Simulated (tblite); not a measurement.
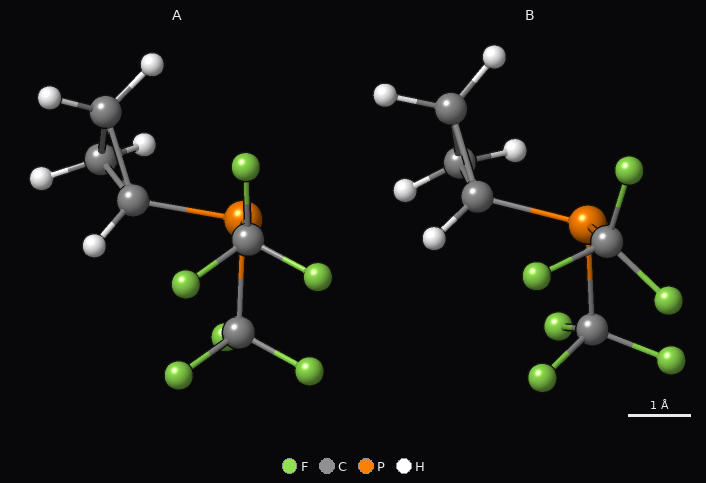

Two geometries of C$_{5}$H$_{5}$F$_{6}$P, drawn at one scale. One is the start of a relaxation, the other its converged end. A ball-and-stick model, seen from a free direction.

Level of theory: tblite 0.8.0, GFN2-xTB geometry optimisation, gas phase. 

> Which of the two is the end point?

Structure A is the relaxed one. The largest move after the best rigid fit is that of an F atom, 0.53 Å. By element the largest moves are F 0.53 Å, H 0.49 Å, P 0.27 Å, C 0.20 Å. Some distances before and after: C–F 1.387 → 1.337 Å, C–H 1.121 → 1.080 Å, C–C 1.526 → 1.488 Å, C–P 1.861 → 1.823 Å. Bond angles that change, for instance: C–P–C 107.4° → 96.7°, P–C–F 104.9° → 114.6°, C–P–C 104.8° → 95.2°. After 94 geometry steps the energy has fallen by 24.0 kcal/mol.

Time and hardware: the GFN2-xTB geometry optimisation behind this (17 atoms in its input) took 0.68 s (wall time) on one thread of Arm Neoverse V2, with a peak memory of 0.18 GiB. The host was shared with other jobs, which can slow a run.
